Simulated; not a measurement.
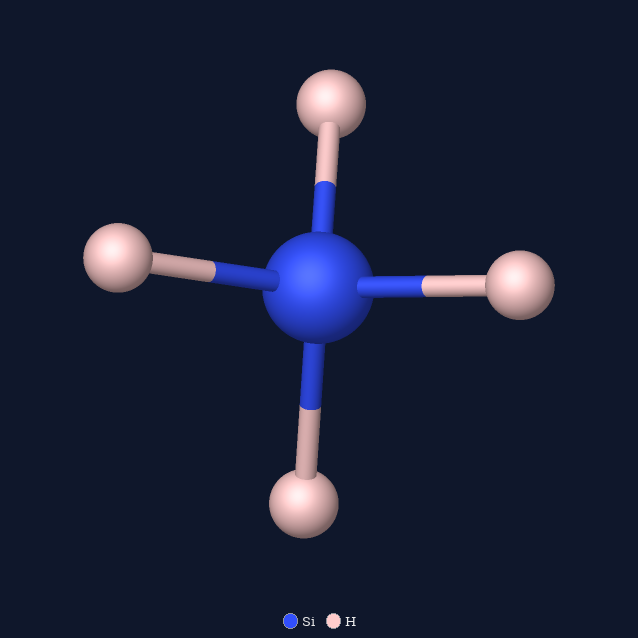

Harmonic vibrations computed with RKS PBE0-D4/def2-TZVP at a stationary point of the same level.

> Is this a minimum or a saddle point?

A minimum: no imaginary frequency, and the lowest mode lies at 907 cm⁻¹.

> How many vibrational modes are there, and where do they lie?

9 modes: 907, 907, 907, 969, 969, 2235, 2245, 2245, 2245 cm⁻¹.

Timing: the PBE0-D4/def2-TZVP vibrational analysis behind this (5 atoms in its input) took 2.6 s of wall time on 4 threads of Arm Neoverse V2. The host was shared, so the time is rough. The program was a development build.
